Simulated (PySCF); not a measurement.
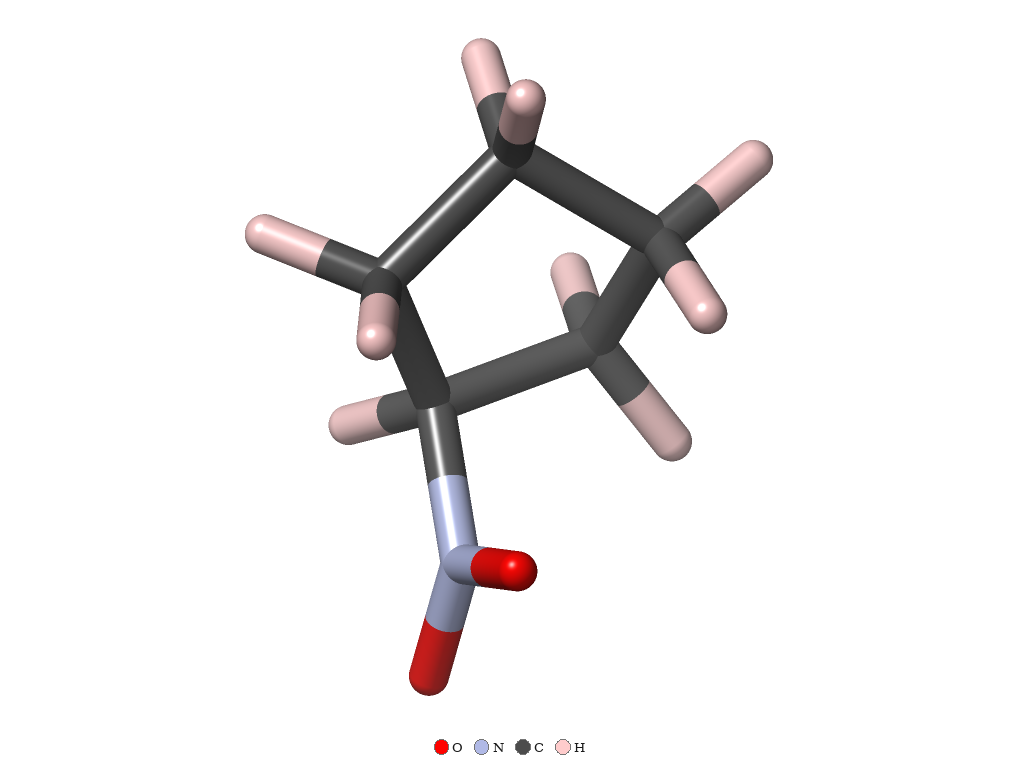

The geometry was computed by an optimisation with PBE0-D3(BJ)/def2-SVP. No frequency run is at hand to confirm it as a minimum.

Draw it as a skeletal formula.

SMILES: O=[N+]([O-])C1CCCC1

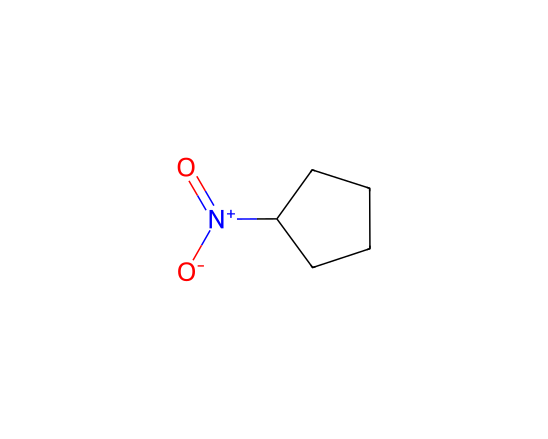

Timing: the PBE0-D3(BJ)/def2-SVP geometry optimisation behind this (17 atoms in its input) took 60 s (wall time) on one thread of Arm Neoverse V2, with a peak memory of 0.72 GiB. The host was shared with other jobs, which can slow a run.
